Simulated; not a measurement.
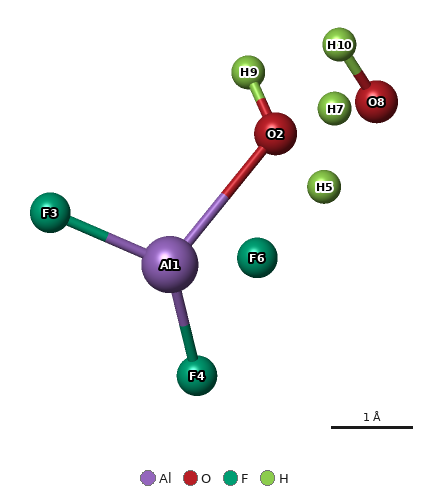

The input geometry (ball-and-stick view, seen at a tilt; atoms are numbered from 1 in the order of the input). Sticks mark near contacts.

Run report: AlH₄O₂F₃, molecular dynamics

System: AlH₄O₂F₃.
Method: UKS BHLYP-D4/6-31G.

It belongs to a series of runs on one base structure; here: dynamics from the start.

Input:
```yaml
crystal:
  periodic: [false, false, false]
  atoms:
    - { symbol: Al, position_ang: [-0.5532, -1.5272, 0.0707] }
    - { symbol: O, position_ang: [1.2022, -0.3129, -0.3544] }
    - { symbol: F, position_ang: [-1.3099, -1.8136, -1.3497] }
    - { symbol: F, position_ang: [-0.2421, -2.6092, 1.2472] }
    - { symbol: H, position_ang: [-0.618, 1.1875, 0.7634] }
    - { symbol: F, position_ang: [-1.3572, 0.2435, 0.8863] }
    - { symbol: H, position_ang: [0.9193, 0.8865, -0.0185] }
    - { symbol: O, position_ang: [0.3225, 1.9437, 0.367] }
    - { symbol: H, position_ang: [1.655, -0.3669, -1.1905] }
    - { symbol: H, position_ang: [-0.0185, 2.3685, -0.4216] }
magnetization:
  spin_polarized: true
basis:
  gaussian: { orbitals: "6-31G" }
hamiltonian:
  xc: bhlyp
  dispersion: d4
md:
  timestep: 0.5
  n_steps: 150
  ensemble: nve
  temperature: 300.0
  initial_velocities: maxwell_boltzmann
  seed: 343908
```

Launched with:
```bash
dft run input.yaml --threads 1 --pin off --max-ram 2048MiB --backend cpu --events-out ev --progress --plain --runs-dir out
```

What the program printed:
```
Error: YAML parse error: error: line 19 column 7: hamiltonian.xc: unknown variant `bhlyp`, expected one of `lda`, `lda-pw`, `pw92`, `pbe`, `pbesol`, `rpbe`, `revpbe`, `blyp`, `pbe0`, `revpbe0`, `b3lyp`, `b3lyp5`, `hse06`, `wpbeh`, `hiss`, `lc_wpbe`, `cam_b3lyp`, `hf`, `r2scan`, `r2scanh`, `r2scan0`, `r2scan50`
  --> <input>:19:7
   |
17 |   gaussian: { orbitals: "6-31G" }
18 | hamiltonian:
19 |   xc: bhlyp
   |       ^ hamiltonian.xc: unknown variant `bhlyp`, expected one of `lda`, `lda-pw`, `pw92`, `pbe`, `pbesol`, `rpbe`, `revpbe`, `blyp`, `pbe0`, `revpbe0`, `b3lyp`, `b3lyp5`, `hse06`, `wpbeh`, `hiss`, `lc_wpbe`, `cam_b3lyp`, `hf`, `r2scan`, `r2scanh`, `r2scan0`, `r2scan50`
20 |   dispersion: d4
21 | md:
   |
```

What the run reported:

| quantity | value |
| --- | --- |
| outcome | refused by the program |
| hardware | 1 CPU thread, shared host |

What went wrong:

The program refused the input: “YAML parse error: error: line 19 column 7: hamiltonian.xc: unknown variant `bhlyp`, expected one of `lda`, `lda-pw`, `pw92`, `pbe`, `pbesol`, `rpbe`, `revpbe`, `blyp`, `pbe0`, `revpbe0`, `b3lyp`, `b3lyp5`, `hse06`, `wpbeh`, `hiss`, `lc_wpbe`, `cam_b3lyp`, `hf`, `r2scan`, `r2scanh`, `r2scan0`, `r2scan50` --> …”

Cost: the BHLYP-D4/6-31G dynamics run behind this (10 atoms in its input) lasted 0.01 s of wall time on one thread (processor not recorded). The program was a development build.
